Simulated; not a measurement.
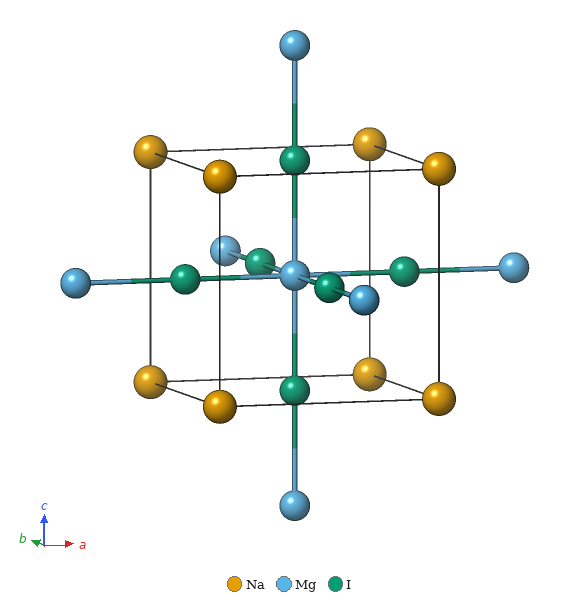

Drawn in the ball-and-stick manner and seen slightly off an axis. Atoms at the boundary of the unit cell (the box) are drawn once for each face, edge or corner they touch. Atoms just outside the outline that bond to atoms inside are added.

NaMgI3, a = 5.759 Å, b = 5.759 Å, c = 5.803 Å, α = 90.00°, β = 90.00°, γ = 90.00°. Strictly the space group is P4/mmm (No. 123, within 0.01 Å). It is a distorted form of a primitive cubic structure, space group Pm-3m (No. 221) within 0.25 Å: cubic perovskite. Origin of the cell: a structure type filled with these elements by a generator (whether the compound takes this form wasn't checked). The cell was then strained or its atoms displaced on purpose. It was the input of a calculation with the program.

This one geometry was computed with an electronic-structure code (DFT, plane waves, PAW) at three levels of theory: HSE06, r2SCAN and PBE. It was relaxed with r2SCAN and then strained.

### How does the band gap change with the level of theory?

PBE: a gap of 1.20 eV, indirect; r2SCAN: a gap of 1.81 eV, indirect; HSE06: a gap of 2.08 eV, indirect.

### Collect the results in a table.

| level | cutoff (eV) | k-mesh of the run's cell | gap (eV) | pressure (GPa) |
| --- | --- | --- | --- | --- |
| HSE06 | 420 | 4×4×4 | 2.08 | 0.1 |
| r2SCAN | 500 | 4×4×4 | 1.81 | 0.2 |
| PBE | 420 | 4×4×4 | 1.20 | 0.4 |

Gaps are taken on the k-mesh, the band path or extra points of each run.

Wall-clock times with 5 atoms in the input: PBE single point, 3.6 s; r2SCAN single point, 7.5 s; HSE06 single point, 1.9 min. They ran on 4 threads of Arm Neoverse V1. Launch command: `dft run input.yaml --threads 4 --pin off --max-ram 4608MiB --backend cpu --events-out ev --progress --plain --runs-dir out`. The times give a sense of scale, and aren't a controlled comparison. The hosts were shared with other jobs. The program was a development build.
